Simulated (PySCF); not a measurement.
**C7H4FNO: spin–spin coupling calculation**

The run: spin–spin coupling calculation of C7H4FNO. Method and program: PBE0/6-31G indirect spin-spin coupling, non-relativistic, gas phase (PySCF 2.14.0).

The geometry comes from this level: GFN2-xTB. Figures and captions count atoms from 1; the log counts them from 0 in places.

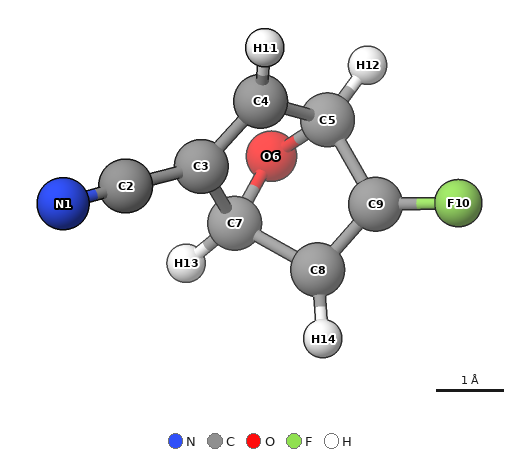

Fig. 1: The structure (ball-and-stick view, seen at a tilt; atoms are numbered from 1 in the order of the input). Bond lengths as drawn: C–C 1.32 to 1.55 Å, C–F 1.33 Å, C–H 1.07 to 1.08 Å, C–N 1.15 Å and C–O 1.42 Å.

**Summary**

| quantity | value |
| --- | --- |
| outcome | converged |
| total energy | −498.144620 hartree |
| HOMO | −7.15 eV |
| LUMO | −1.92 eV |
| dipole moment | 2.54 D |
| hardware | 1 CPU thread, shared host |
| wall time | 13 s |
| peak memory | 0.58 GiB |

**Notes**

Settings chosen away from the usual ones: PBE0/6-31G.

**Input file**
```
{"job": {"kind": "j", "xc": "PBE0", "basis": "6-31G"}, "charge": 0, "multiplicity": 1}
N      3.518652    -0.690878     0.357197
C      2.445570    -0.303981     0.233545
C      1.130278     0.146955     0.113829
C      0.544823     0.938802    -0.786871
C     -0.918759     1.007695    -0.342446
O     -0.776741     0.944177     1.067096
C     -0.012605    -0.249103     1.083985
C     -0.898532    -1.201424     0.278950
C     -1.465184    -0.401351    -0.610889
F     -2.299520    -0.658874    -1.608558
H      0.949124     1.422819    -1.652369
H     -1.513349     1.851288    -0.674390
H      0.269764    -0.550157     2.086615
H     -0.974201    -2.256441     0.432140
```

The first line tells a small driver script what to run in PySCF; the rest is the geometry in Å.

Run as:
```bash
OMP_NUM_THREADS=1 python <driver script> task.json out
```

**Output**
```
coarse grid: 13320 points
cycle   1  E = -498.0829236090  dE =  2.281e+00  |g| = 7.654e-01  |ddm| = 4.413e+00
cycle   2  E = -497.7896794759  dE =  2.932e-01  |g| = 1.411e+00  |ddm| = 2.743e+00
cycle   3  E = -498.2027594069  dE = -4.131e-01  |g| = 2.240e-01  |ddm| = 1.812e+00
cycle   4  E = -498.2125402482  dE = -9.781e-03  |g| = 7.854e-02  |ddm| = 2.703e-01
cycle   5  E = -498.2137781050  dE = -1.238e-03  |g| = 2.223e-02  |ddm| = 1.004e-01
cycle   6  E = -498.2138842791  dE = -1.062e-04  |g| = 7.924e-03  |ddm| = 3.392e-02
cycle   7  E = -498.2138996998  dE = -1.542e-05  |g| = 2.152e-03  |ddm| = 1.205e-02
cycle   8  E = -498.2139008203  dE = -1.121e-06  |g| = 6.490e-04  |ddm| = 2.790e-03
final grid: 133752 points
cycle   9  E = -498.1445974689  dE = -1.951e-05  |g| = 1.021e-02  |ddm| = 3.406e-02
cycle  10  E = -498.1445709523  dE =  2.652e-05  |g| = 1.572e-02  |ddm| = 2.784e-02
cycle  11  E = -498.1446192456  dE = -4.829e-05  |g| = 1.136e-03  |ddm| = 1.743e-02
cycle  12  E = -498.1446195018  dE = -2.562e-07  |g| = 4.851e-04  |ddm| = 1.797e-03
cycle  13  E = -498.1446195541  dE = -5.231e-08  |g| = 1.224e-04  |ddm| = 5.800e-04
cycle  14  E = -498.1446195568  dE = -2.697e-09  |g| = 6.151e-05  |ddm| = 2.215e-04
cycle  15  E = -498.1446195576  dE = -8.380e-10  |g| = 2.032e-05  |ddm| = 8.095e-05
```

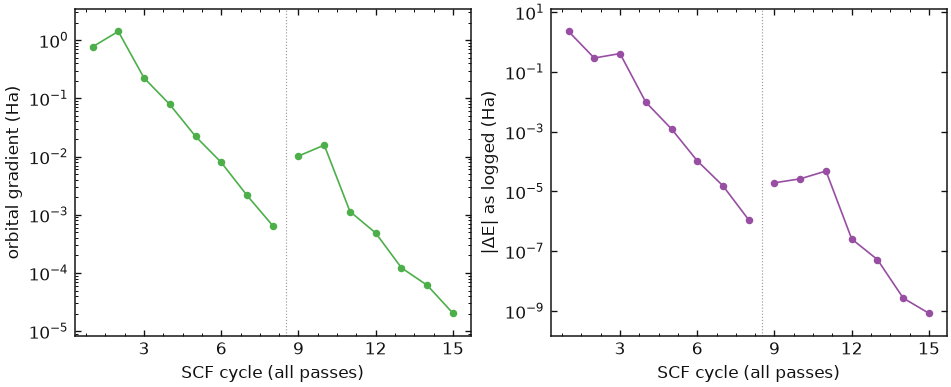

Fig. 2: Convergence of the self-consistent field: orbital gradient and size of the energy change against the SCF cycle. The dotted line marks the change from a coarse to the final integration grid. The first 8 cycles use a coarse grid, the final grid takes over at cycle 9, and the field converges after 15 cycles in all.

```
converged SCF energy = -498.1446195576

Indirect spin-spin couplings (Hz)
  i      j    bonds     total        FC       PSO       DSO        SD
  0 N    9 F    6     -0.248     0.317    -0.291     0.072    -0.346
  0 N   10 H    4      1.714     1.580     0.051     0.083         -
  0 N   11 H    5     -0.260    -0.356    -0.027     0.123         -
  0 N   12 H    4      0.328     0.259     0.030     0.039         -
  1 C    9 F    5      0.909     1.213     0.060    -0.147    -0.218
  1 C   10 H    3      7.314     7.274     0.036     0.005         -
  1 C   11 H    4     -0.823    -0.663     0.150    -0.310         -
  1 C   12 H    3      1.625     1.495    -0.045     0.174         -
  1 C   13 H    4      0.274     0.278     0.024    -0.028         -
  2 C    9 F    4      6.241     2.651     2.032    -0.185     1.744
  2 C   10 H    2     -8.546    -7.078    -1.116    -0.352         -
  2 C   11 H    3      4.883     5.358    -0.033    -0.443         -
  2 C   12 H    2     -3.303    -3.242    -0.100     0.038         -
  2 C   13 H    3      1.314     1.435     0.006    -0.127         -
  3 C    9 F    3     -1.606     0.285    -0.932    -0.063    -0.896
  3 C   10 H    1    186.328   185.732    -0.468     1.064         -
  3 C   11 H    2     -3.737    -3.538    -0.143    -0.057         -
  3 C   12 H    3      3.395     3.908    -0.018    -0.495         -
  3 C   13 H    4     -1.430    -1.294     0.216    -0.352         -
  4 C    9 F    2     21.783    24.442    -4.253     0.077     1.516
  4 C   10 H    2      3.944     4.122    -0.077    -0.101         -
  4 C   11 H    1    171.162   169.681     0.103     1.378         -
  4 C   12 H    3      6.994     7.402     0.163    -0.572         -
  4 C   13 H    3      4.588     4.983     0.091    -0.486         -
  5 O    9 F    3      1.689     1.357     1.276     0.145    -1.089
  5 O   10 H    3     -0.458    -0.631    -0.058     0.230         -
  5 O   11 H    2     -8.696    -8.282    -0.432     0.018         -
  5 O   12 H    2     -8.790    -8.406    -0.398     0.014         -
  5 O   13 H    3     -0.394    -0.595    -0.033     0.234         -
  6 C    9 F    3      2.067     3.632    -1.264    -0.301    -0.000
  6 C   10 H    3      5.971     6.353     0.091    -0.473         -
  6 C   11 H    3      8.711     9.133     0.153    -0.575         -
  6 C   12 H    1    171.860   170.478     0.023     1.358         -
  6 C   13 H    2      2.774     2.947    -0.062    -0.111         -
  7 C    9 F    2     26.264    34.961   -23.623    -0.177    15.104
  7 C   10 H    4     -1.615    -1.490     0.227    -0.352         -
  7 C   11 H    3      2.695     3.142     0.061    -0.508         -
  7 C   12 H    2     -3.524    -3.368    -0.113    -0.042         -
  7 C   13 H    1    185.016   183.787     0.106     1.123         -
  8 C    9 F    1   -313.631  -292.511   -14.739     1.268    -7.649
  8 C   10 H    3      2.064     2.167     0.004    -0.107         -
  8 C   11 H    2     -6.962    -6.945    -0.089     0.073         -
  8 C   12 H    3      5.666     6.059     0.015    -0.408         -
  8 C   13 H    2     -9.790    -8.519    -0.950    -0.321         -
  9 F   10 H    4     -0.354    -0.285     0.447    -0.461    -0.055
  9 F   11 H    3     -3.621    -3.477    -0.048     0.059    -0.155
  9 F   12 H    4      1.796     3.358     0.028    -1.535    -0.055
  9 F   13 H    3    -12.543    -7.951    -3.694    -0.625    -0.272
 10 H   11 H    3      3.084     3.161     0.201    -0.278         -
 10 H   12 H    4     -1.346     0.011     0.766    -2.123         -
 10 H   13 H    5     -1.246    -0.286     0.596    -1.555         -
 11 H   12 H    4     -0.317     1.183     0.886    -2.386         -
 11 H   13 H    4     -1.359     0.062     0.751    -2.172         -
 12 H   13 H    3      3.313     3.406     0.190    -0.283         -
```

Hardware: one thread of Arm Neoverse V1. The machine was shared with other jobs.
